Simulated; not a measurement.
**Sb (R-3m, 2 atoms in the cell) under biaxial strain in the (0001) plane, that of a and b**

Aim: how do the optical modes of Sb (R-3m, 2 atoms in the cell) shift and split under this strain?

Calculated with an electronic-structure code; DFT PBEsol, scalar-relativistic, plane waves, PAW; PAW set soft_1.

### 1. The structure

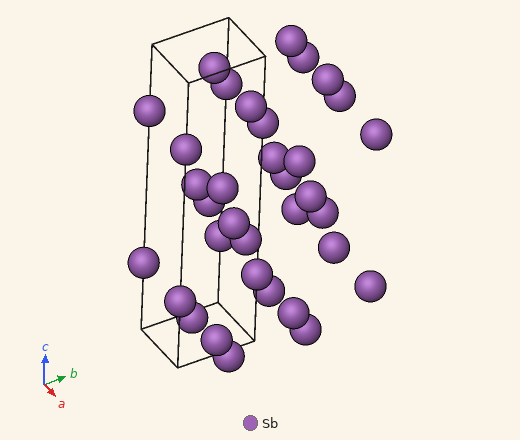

The cell as given, slightly off an axis (antimony purple). 2×2×1 cells are drawn. This picture shows the conventional cell, with its axes. Some periodic images of atoms are drawn too.

### 2. Relaxation

Harmonic phonons are second derivatives at a point where the forces vanish, and they are wanted at zero stress, so atoms and cell are relaxed first.

input.yaml reads:

```yaml
crystal:
  lattice:
    - [2.1542, 1.2437279499, 3.758]
    - [-2.1542, 1.2437279499, 3.758]
    - [0.0, -2.4874558998, 3.758]
  atoms:
    - { symbol: Sb, position: [0.23349, 0.23349, 0.23349] }
    - { symbol: Sb, position: [0.76651, 0.76651, 0.76651] }
kpoints:
  mp_grid: { grid: [12, 12, 12] }
hamiltonian:
  xc: pbesol
  pseudopotentials: { kind: paw, paw: { folder: soft_1 }, xc_functional: pbe }
scf:
  occupations: { method: gaussian, width: 0.1 }
output:
  forces: true
  stress: true
  eigenvalues: true
  write_density: true
  write_potential: true
  elf: true
  volumetric_format: npy
relax:
  adjacent_minimum: "off"
  f_tol: 0.005
  max_steps: 80
  cell: { stress_tol: 0.05 }
```

Run with:

```bash
$ dft run input.yaml --threads 4 --pin off --max-ram 10240MiB --backend cpu --events-out ev --progress --plain --runs-dir out
```

Numbers of over 12 decimals in the logs are rounded to 6 here.

The log of the run:

```text
Engine: dft, x86_64-unknown-linux-gnu
Pseudopotentials: kind: paw
Pseudopotential: Sb, paw, valence charge 15, recommended cutoff 420 eV (normal), soft_1/Sb.paw
Functional definition: PBEsol
  exchange = pbesol_x
  correlation = pbesol_c
Crystal: 2 atoms, lattice volume = 60.411 Å³
Basis set: ecut = 420 eV, 1195 PW (Γ), exchange–correlation on 64×64×64 points (8 copies of the dense FFT grid, shifted against one another)
Bands: 19, of which v1, the nominal top of the filled ones, is band 15 counted from 1 (14 counted from 0)
Symmetry: 12 space group operations
Space group: R-3m (ITA 166), of the structure as read, at distance tolerance 3.9e-5 Å
k-points: 189 of 1728
Non-local potential: Sb, projectors of the file, l = 0: 2, l = 1: 2, l = 2: 2, l = 3: 1
PAW form: soft (Blöchl's): semilocal exchange-correlation on the pseudo side does not see the compensation charge
PAW frozen core: Sb, regenerated for the run's functional, and the local potential with it (the file was generated under x = pbe(κ = 0.804, μ = 0.219515), c = pbe(β = 0.066725))
PAW one-centre angular grid: Sb, 590 points (default); XC on 64 Gauss nodes
Initial density: superposition of atomic densities (chi_scale 0.1, normalization cell)
Initial wavefunctions: pseudopotential atomic-orbital guess
Functional: x = pbesol(κ = 0.804, μ = 0.123457), c = pbesol(β = 0.046)
SCF iter   1: F=—  HF=-12816.335715 eV  |F-HF|=—  |Δ(HF+E_count)|=         —  Δρ=1.51e-2  dr2=1.03e-1  ethr=3.10e-3  ⟨swp⟩=6.1  Hψ=19271  notcnv=0
preconditioner: auto → none  [insulator: Δε(μ)=0.148 eV  Ē_g=8.673 eV  σ=0.100 eV  W_gap=0.65  n_scr=14 (ndim 8)  ℏωp=15.1 eV  f_vac=0.000  D(μ)=0.11/eV (n_scr^D=0)  ε∞_Penn≈4.0]
SCF iter   2: F=—  HF=-12816.323953 eV  |F-HF|=—  |Δ(HF+E_count)|=   1.18e-2  Δρ=7.23e-3  dr2=2.29e-2  ethr=3.45e-4  ⟨swp⟩=1.1  Hψ=5135  notcnv=0
SCF iter   3: F=—  HF=-12816.322806 eV  |F-HF|=—  |Δ(HF+E_count)|=   1.15e-3  Δρ=6.18e-4  dr2=2.87e-4  ethr=7.63e-5  ⟨swp⟩=2.0  Hψ=5905  notcnv=0
SCF iter   4: F=—  HF=-12816.322729 eV  |F-HF|=—  |Δ(HF+E_count)|=   7.65e-5  Δρ=2.94e-4  dr2=5.48e-5  ethr=9.57e-7  ⟨swp⟩=2.0  Hψ=6429  notcnv=0
SCF iter   5: F=—  HF=-12816.322716 eV  |F-HF|=—  |Δ(HF+E_count)|=   1.31e-5  Δρ=9.37e-5  dr2=6.50e-6  ethr=1.83e-7  ⟨swp⟩=2.3  Hψ=6481  notcnv=0
SCF iter   6: F=—  HF=-12816.322715 eV  |F-HF|=—  |Δ(HF+E_count)|=   1.72e-6  Δρ=1.73e-5  dr2=2.06e-7  ethr=2.17e-8  ⟨swp⟩=3.0  Hψ=6426  notcnv=0
SCF iter   7: F=-12816.322715 eV  HF=-12816.322715 eV  |F-HF|=2.83e-9  |Δ(HF+E_count)|=   5.72e-8  Δρ=2.31e-6  dr2=2.95e-9  ethr=3.33e-10  ⟨swp⟩=10.2  Hψ=28072  notcnv=0
SCF 1 converged in 7 iterations: F = -12816.322715 eV  dr2 = 2.95e-9
  greatest PAW one-centre occupation: 0.996 electrons in one spin orbital (limit 2), on the Sb atom at site 1 (counted from 0), in its partial waves of l = 2
relax step   1: F+E_penalty+E_count = -12816.32271466 eV  Δ(F+E_penalty+E_count) = +0.000e0 eV  max|allowed force component| = 1.395e-1 eV/Å  Δτ_max = 0.0000 Å  P = +0.047 GPa  Ω = 60.411 Å³  (7 SCF iters, dr2 threshold 1.00e-7 eV, accepted)
Crystal: 2 atoms, lattice volume = 60.150 Å³
Basis set: ecut = 420 eV, 1171 PW (Γ), exchange–correlation on 64×64×64 points (8 copies of the dense FFT grid, shifted against one another)
Initial density: handed on by an earlier stage of this run
Initial wavefunctions: those handed on with the density
iter 1 solved again at ethr=2.30e-6 eV; its pass at ethr=3.10e-3 eV (dr2=6.90e-4 eV) is discarded
SCF iter   1: F=—  HF=-12816.326015 eV  |F-HF|=—  |Δ(HF+E_count)|=         —  Δρ=1.14e-3  dr2=6.91e-4  ethr=2.30e-6  ⟨swp⟩=3.2  Hψ=24106  notcnv=0
preconditioner: auto → none  [insulator: Δε(μ)=0.132 eV  Ē_g=8.643 eV  σ=0.100 eV  W_gap=0.64  n_scr=14 (ndim 8)  ℏωp=15.1 eV  f_vac=0.001  D(μ)=0.16/eV (n_scr^D=0)  ε∞_Penn≈4.1]
SCF iter   2: F=—  HF=-12816.325852 eV  |F-HF|=—  |Δ(HF+E_count)|=   1.62e-4  Δρ=5.28e-4  dr2=8.79e-5  ethr=2.30e-6  ⟨swp⟩=2.7  Hψ=6252  notcnv=0
SCF iter   3: F=—  HF=-12816.325846 eV  |F-HF|=—  |Δ(HF+E_count)|=   6.39e-6  Δρ=1.63e-4  dr2=9.45e-6  ethr=2.93e-7  ⟨swp⟩=2.2  Hψ=4215  notcnv=0
iter 4 did not close the SCF: its close was put off for the readings that it lacked (scf_convergence_deferred on its scf_iter line)
SCF iter   4: F=-12816.325846 eV  HF=-12816.325846 eV  |F-HF|=6.82e-9  |Δ(HF+E_count)|=   3.62e-7  Δρ=2.64e-5  dr2=1.75e-7  ethr=3.15e-8  ⟨swp⟩=3.0  Hψ=6471  notcnv=0
iter 5 did not close the SCF: its close was put off for the readings that it lacked (scf_convergence_deferred on its scf_iter line)
SCF iter   5: F=-12816.325846 eV  HF=-12816.325846 eV  |F-HF|=9.24e-10  |Δ(HF+E_count)|=   2.44e-8  Δρ=4.39e-6  dr2=6.59e-9  ethr=5.84e-10  ⟨swp⟩=2.1  Hψ=6442  notcnv=0
SCF iter   6: F=-12816.325846 eV  HF=-12816.325846 eV  |F-HF|=0.00e0  |Δ(HF+E_count)|=  3.27e-11  Δρ=2.91e-7  dr2=3.07e-11  ethr=2.20e-11  ⟨swp⟩=6.0  Hψ=20977  notcnv=0
SCF 2 converged in 6 iterations: F = -12816.325846 eV  dr2 = 3.07e-11
relax step   2: F+E_penalty+E_count = -12816.32584567 eV  Δ(F+E_penalty+E_count) = -3.131e-3 eV  max|allowed force component| = 6.028e-2 eV/Å  Δτ_max = 0.0247 Å  P = -0.387 GPa  Ω = 60.150 Å³  energy of the carried Pulay correction = +2.767e-5 eV  (6 SCF iters, dr2 threshold 2.00e-7 eV, accepted)
Crystal: 2 atoms, lattice volume = 59.758 Å³
Basis set: ecut = 420 eV, 1183 PW (Γ), exchange–correlation on 64×64×64 points (8 copies of the dense FFT grid, shifted against one another)
iter 1 solved again at ethr=1.49e-7 eV; its pass at ethr=3.10e-3 eV (dr2=4.48e-5 eV) is discarded
SCF iter   1: F=—  HF=-12816.327355 eV  |F-HF|=—  |Δ(HF+E_count)|=         —  Δρ=2.52e-4  dr2=3.85e-5  ethr=1.49e-7  ⟨swp⟩=3.0  Hψ=24600  notcnv=0
preconditioner: auto → none  [insulator: Δε(μ)=0.128 eV  Ē_g=8.679 eV  σ=0.100 eV  W_gap=0.55  n_scr=14 (ndim 8)  ℏωp=15.2 eV  f_vac=0.000  D(μ)=0.12/eV (n_scr^D=0)  ε∞_Penn≈4.1]
SCF iter   2: F=—  HF=-12816.327351 eV  |F-HF|=—  |Δ(HF+E_count)|=   3.54e-6  Δρ=1.26e-4  dr2=6.92e-6  ethr=1.28e-7  ⟨swp⟩=1.5  Hψ=3737  notcnv=0
SCF iter   3: F=—  HF=-12816.327352 eV  |F-HF|=—  |Δ(HF+E_count)|=   7.89e-7  Δρ=2.81e-5  dr2=4.86e-7  ethr=2.31e-8  ⟨swp⟩=2.0  Hψ=6342  notcnv=0
iter 4 did not close the SCF: its close was put off for the readings that it lacked (scf_convergence_deferred on its scf_iter line)
SCF iter   4: F=-12816.327352 eV  HF=-12816.327352 eV  |F-HF|=2.75e-9  |Δ(HF+E_count)|=   7.73e-8  Δρ=7.52e-6  dr2=1.77e-8  ethr=1.62e-9  ⟨swp⟩=3.0  Hψ=6514  notcnv=0
iter 5 did not close the SCF: its close was put off for the readings that it lacked (scf_convergence_deferred on its scf_iter line)
SCF iter   5: F=-12816.327352 eV  HF=-12816.327352 eV  |F-HF|=7.71e-10  |Δ(HF+E_count)|=   5.15e-9  Δρ=1.17e-6  dr2=9.72e-10  ethr=5.88e-11  ⟨swp⟩=2.4  Hψ=5230  notcnv=0
SCF iter   6: F=-12816.327352 eV  HF=-12816.327352 eV  |F-HF|=2.36e-11  |Δ(HF+E_count)|=  3.58e-10  Δρ=2.62e-7  dr2=5.19e-11  ethr=3.24e-12  ⟨swp⟩=5.0  Hψ=20340  notcnv=0
SCF 3 converged in 6 iterations: F = -12816.327352 eV  dr2 = 5.19e-11
relax step   3: F+E_penalty+E_count = -12816.32735210 eV  Δ(F+E_penalty+E_count) = -1.506e-3 eV  max|allowed force component| = 1.226e-2 eV/Å  Δτ_max = 0.0002 Å  P = -0.065 GPa  Ω = 59.758 Å³  energy of the carried Pulay correction = +6.929e-5 eV  (6 SCF iters, dr2 threshold 2.00e-7 eV, accepted)
[...]
relax step   4: F+E_penalty+E_count = -12816.32747701 eV  Δ(F+E_penalty+E_count) = -1.249e-4 eV  max|allowed force component| = 8.023e-4 eV/Å  Δτ_max = 0.0003 Å  P = +0.002 GPa  Ω = 59.652 Å³  energy of the carried Pulay correction = +8.053e-5 eV  (4 SCF iters, dr2 threshold 8.41e-8 eV, accepted)
Basis set: ecut = 420 eV, 1183 PW (Γ), exchange–correlation on 60×60×60 points (8 copies of the dense FFT grid, shifted against one another)
Initial wavefunctions: pseudopotential atomic-orbital guess (no wavefunctions were taken with the density)
iter 1 solved again at ethr=4.44e-7 eV; its pass at ethr=3.10e-3 eV (dr2=1.33e-4 eV) is discarded
SCF iter   1: F=—  HF=-12816.327399 eV  |F-HF|=—  |Δ(HF+E_count)|=         —  Δρ=1.74e-5  dr2=5.87e-8  ethr=4.44e-7  ⟨swp⟩=3.3  Hψ=29030  notcnv=0
eigensolver tolerance schedule: the retry pair's looser diagonalisation over-reported the residual by 2264.97 of it (diagonalisation noise at 0.48 of the residual, at the tolerance the schedule requests for it); recorded, not acted on — ethr = c·dr2/N_el stays at c = 1.0e-1
preconditioner: auto → Kerker (q_TF=auto, 2.433 Å⁻¹)  [metal: Δε(μ)=0.121 eV  Ē_g=8.687 eV  σ=0.100 eV  W_gap=0.50  n_scr=14 (ndim 8)  ℏωp=15.2 eV  f_vac=0.000  D(μ)=0.12/eV (n_scr^D=0)]
SCF iter   2: F=—  HF=-12816.327400 eV  |F-HF|=—  |Δ(HF+E_count)|=   8.14e-7  Δρ=8.49e-6  dr2=9.81e-9  ethr=1.96e-10  ⟨swp⟩=2.9  Hψ=7779  notcnv=0
SCF iter   3: F=—  HF=-12816.327400 eV  |F-HF|=—  |Δ(HF+E_count)|=   1.94e-8  Δρ=2.03e-6  dr2=1.29e-9  ethr=3.27e-11  ⟨swp⟩=2.0  Hψ=6423  notcnv=0
SCF iter   4: F=—  HF=-12816.327400 eV  |F-HF|=—  |Δ(HF+E_count)|=  5.86e-10  Δρ=9.00e-7  dr2=3.89e-10  ethr=4.28e-12  ⟨swp⟩=2.0  Hψ=6431  notcnv=0
SCF iter   5: F=—  HF=-12816.327400 eV  |F-HF|=—  |Δ(HF+E_count)|=  1.75e-10  Δρ=2.38e-7  dr2=4.31e-11  ethr=1.30e-12  ⟨swp⟩=3.0  Hψ=6443  notcnv=0
SCF iter   6: F=-12816.327400 eV  HF=-12816.327400 eV  |F-HF|=0.00e0  |Δ(HF+E_count)|=    0.00e0  Δρ=5.30e-8  dr2=2.93e-12  ethr=1.00e-12  ⟨swp⟩=6.1  Hψ=16802  notcnv=0
SCF 5 converged in 6 iterations: F = -12816.327400 eV  dr2 = 2.93e-12
relax step   5: F+E_penalty+E_count = -12816.32740029 eV  Δ(F+E_penalty+E_count) = +7.672e-5 eV  max|allowed force component| = 8.559e-4 eV/Å  Δτ_max = 0.0000 Å  P = +0.001 GPa  Ω = 59.652 Å³  stress off target by 8.02e-3 GPa  SCF on the basis re-selected at this cell (its energy is not comparable with the rows above)  (6 SCF iters)
basis re-selected at this cell: Δ(F+E_penalty+E_count) = +7.672e-5 eV, ΔP = -0.001 GPa vs the last step (what re-selecting the basis moved, of the pressure what is left beyond the Pulay correction that the steps carried, after the strain that the cell walked since its last selection, with what the two solves' SCF thresholds leave and, on support functions, any second-order correction that the steps lacked; it is no measure of the basis error at this ecutwfc). The dense FFT grid was sized anew with the basis: this SCF ran on 30×30×30 points, the steps before it on 32×32×32, so part of this shift can come from that change (see relax.cell in the input reference). [rest of the remark cut]
SCF converged after 6 iterations
Free energy (F): -12816.327400 eV
Harris-Foulkes:  -12816.327400 eV  (|F-HF|=0.00e0)
Internal energy: -12816.326801 eV  (E = F + TS)
E sigma→0 (E₀):  -12816.327101 eV
Entropy (-TS):   -0.000599 eV (-0.300 meV/atom)
Fermi energy:    10.262900 eV
--- Per-component energies (eV) ---
  E_band       = -329.648467
  E_kinetic    = 326.156758
  E_local      = -3141.007706  (includes V_loc(G=0)·N_el)
  E_nonlocal   = 782.525684
  E_hartree    = 1299.199043
  E_xc         = -196.716144
  E_vxc        = -181.948719  (∫ρ·V_xc dr)
  E_paw        = -8934.982780  (= ΣΔE_a)
  E_vpaw       = -713.772802  (= ΣTr[D̂ρ^β])
  E_aug_tail   = 0.000269  (compensation charges beyond the density's cutoff)
  E_ewald      = -2952.165636
  E_core_change = 0.663710  (= ΣΔE_core)
  E_smearing   = -0.000599  (= −TS)
  E_closure    = -0.000000  (closes the sum)
  Σ components = -12816.327400   (vs F -12816.327400, Δ=0.00e0)
--- Forces (eV/Å), atoms counted from 1 ---
  atom   1  Sb     0.00000000     0.00000000     0.00085590
  atom   2  Sb    -0.00000000    -0.00000000    -0.00085590
  max |Σ_I F_I| component: 1.10e-17 eV/Å
--- Stress (GPa, compression-positive) ---
       -0.002779       0.000000       0.000000
        0.000000      -0.002779       0.000000
        0.000000       0.000000       0.008020
  P = ⅓ Tr σ = 0.0008 GPa (0.008 kbar)
--- Band table (eV; the first three rows and the last of 189) ---
  k-point 0: bands = [... 11 lower, 5.5642, 8.3470, 8.4988, 8.4988, 12.6252, 13.1208, 13.1208, 15.3090]
  k-point 1: bands = [... 11 lower, 5.1918, 8.3704, 8.4892, 8.6735, 12.5380, 12.8939, 12.8981, 14.9950]
  k-point 2: bands = [... 11 lower, 4.3343, 8.3898, 8.4706, 9.0239, 12.1751, 12.3456, 12.3569, 14.8396]
  k-point 188: bands = [... 11 lower, 1.1623, 9.0514, 9.0514, 9.8289, 10.2770, 10.2770, 11.2359, 17.5685]
--- Relaxed structure (4 steps of the walk, 4 accepted, 1 SCFs on fresh bases) ---
  F+E_penalty+E_count = -12816.32740029 eV   max|allowed force component| = 8.559e-4 eV/Å   (the final SCF, on the basis selected at the relaxed cell)
  cell:  # Å, volume = 59.6524 Å³
    - [2.161151, 1.247741, 3.686948]
    - [-2.161151, 1.247741, 3.686948]
    - [0, -2.495482, 3.686948]
  atoms:
    - { symbol: Sb, position: [0.235690, 0.235690, 0.235690] }
    - { symbol: Sb, position: [0.764310, 0.764310, 0.764310] }
```

Wall time 44 s (4 threads of Intel Xeon at 2.50GHz (Skylake/Cascade Lake), shared host); peak memory 0.52 GiB; 1.9 min of CPU time.

Step by step:

```tsv
step	energy less that of the first step (eV)	largest force component (eV/Å)	pressure (GPa)	volume (Å³)
1	0.0000	0.1395	0.05	60.41
2	-0.0031	0.0603	-0.39	60.15
3	-0.0046	0.0123	-0.07	59.76
4	-0.0048	0.0008	0.00	59.65
5*	-0.0047	0.0009	0.00	59.65
```

Relaxation steps marked * repeat the geometry before them on a plane-wave basis chosen anew for their cell, so energy and pressure can jump there.

Forces are held to the 12 operations that the run works with; a distortion that breaks them can't arise in this run.

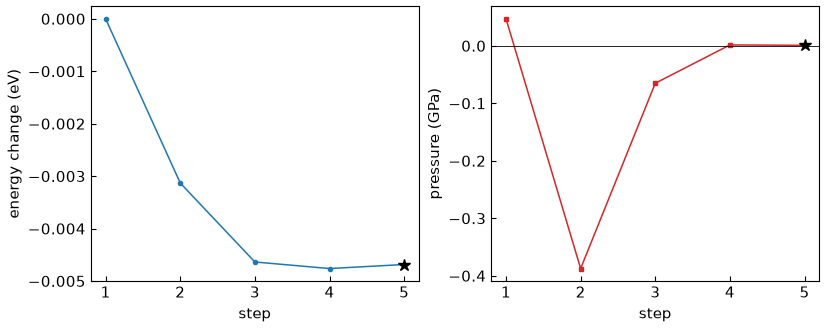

Energy and pressure along the relaxation. Stars mark steps on a basis chosen anew.

```tsv
conventional cell, symmetrised	before	after	change
a (Å)	4.308	4.322	+0.3 %
b (Å)	4.308	4.322	+0.3 %
c (Å)	11.274	11.061	-1.9 %
volume (Å³/atom)	30.21	29.83	-1.3 %
```

The atoms that moved most (Å, as changes of fractional coordinates times the final cell):

```tsv
atom	dx	dy	dz	length
Sb1	0.000	0.000	0.024	0.024
Sb2	0.000	0.000	-0.024	0.024
```

Final coordinates:

```xyz
2
Lattice="2.1612 1.2477 3.6869 -2.1612 1.2477 3.6869 0.0000 -2.4955 3.6869" Properties=species:S:1:pos:R:3 pbc="T T T"
Sb    0.0000    0.0000    2.6069
Sb    0.0000    0.0000    8.4539
```

Numbers from this step:

- pressure: 8.21e-4 GPa
- volume per atom: 29.83 Å³
- gap on the k-mesh: 0 eV

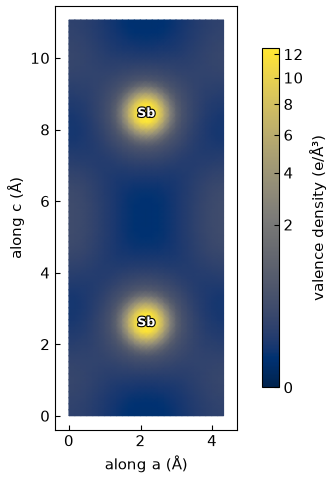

Valence density in the ac plane of the conventional cell at fractional y = 0.000, with atoms of Sb within 0.2 Å of it. It is the smooth field of the valence electrons, not physical close to the nuclei. The map starts off the cell's origin, so that atoms lie inside it. The colour scale is stretched toward low values.

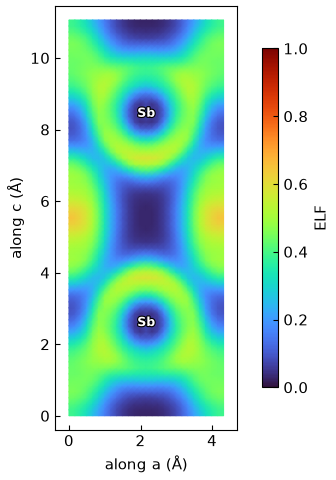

ELF in the ac plane of the conventional cell at fractional y = 0.000, with atoms of Sb within 0.2 Å of it. It is the smooth field of the valence electrons, not physical close to the nuclei. The map starts off the cell's origin, so that atoms lie inside it.

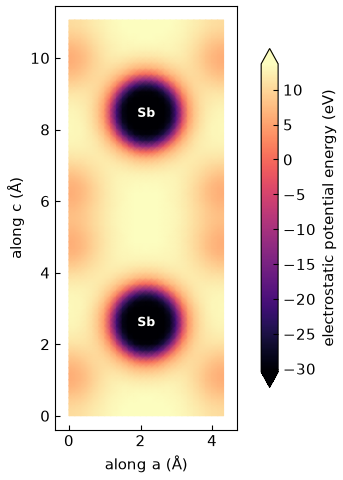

Electrostatic potential energy in the ac plane of the conventional cell at fractional y = 0.000, with atoms of Sb within 0.2 Å of it. With pseudopotentials it is smooth inside the atoms' cores, unlike the true potential. The map starts off the cell's origin, so that atoms lie inside it.

In this step the volume went from 30.21 to 29.83 Å³/atom.

### 3. Tight relaxation

Phonons need small forces and stress, so the relaxation is finished with tight tolerances on 12×12×12 k points.

input.yaml, the sections that differ from step 2:

```yaml
crystal:
  lattice:
    - [2.1611505782, 1.2477408681, 3.6869481492]
    - [-2.1611505782, 1.2477408681, 3.6869481492]
    - [0.0, -2.4954817362, 3.6869481492]
  atoms:
    - { symbol: Sb, position: [0.2356897749, 0.2356897749, 0.2356897749] }
    - { symbol: Sb, position: [0.7643102251, 0.7643102251, 0.7643102251] }
scf:
  occupations: { method: methfessel_paxton, width: 0.2 }
output:
  forces: true
  stress: true
  eigenvalues: true
relax:
  adjacent_minimum: "off"
  f_tol: 0.001
  max_steps: 60
  cell: { stress_tol: 0.01 }
# kpoints, hamiltonian: as in step 2
```

The log of the run:

```text
[...]
Crystal: 2 atoms, lattice volume = 59.652 Å³
Basis set: ecut = 420 eV, 1183 PW (Γ), exchange–correlation on 60×60×60 points (8 copies of the dense FFT grid, shifted against one another)
Bands: 19, of which v1, the nominal top of the filled ones, is band 15 counted from 1 (14 counted from 0)
Symmetry: 12 space group operations
[...]
k-points: 189 of 1728
[...]
k-point 188: bands = [... 11 lower, 1.1623, 9.0414, 9.0414, 9.8172, 10.2726, 10.2726, 11.2311, 17.5563]
--- Relaxed structure (3 steps of the walk, 3 accepted, 1 SCFs on fresh bases) ---
[...]
cell:  # Å, volume = 59.6803 Å³
    - [2.161516, 1.247952, 3.687427]
    - [-2.161516, 1.247952, 3.687427]
    - [0, -2.495903, 3.687427]
  atoms:
    - { symbol: Sb, position: [0.235620, 0.235620, 0.235620] }
    - { symbol: Sb, position: [0.764380, 0.764380, 0.764380] }
[key lines of the parts left out:]
SCF converged after 8 iterations
Free energy (F): -12816.326307 eV
Fermi energy:    10.278187 eV
P = ⅓ Tr σ = -0.0010 GPa (-0.010 kbar)
```

Run time: 36 s. Hardware: 4 threads; peak memory 0.52 GiB.

Little changed from the start: no atom moved by 0.005 Å and no cell edge by 0.1 %.

This step gave:

- pressure: -9.86e-4 GPa
- volume per atom: 29.84 Å³

The largest force component left is 0.34 meV/Å and the pressure is -0.001 GPa, within the tolerances set. The cell now holds 29.84 Å³/atom.

(Part 1 of 2 ends here.)

[Logs are printed without paths, hosts, clocks, repeated set-up lines and the standing remarks that a program may print on its own settings, such as how far it seeks lower states.]

[Hosts, paths, dates, database ids (printed as entryN), source tags and the programs' standing remarks are cut or masked in the printed files.]
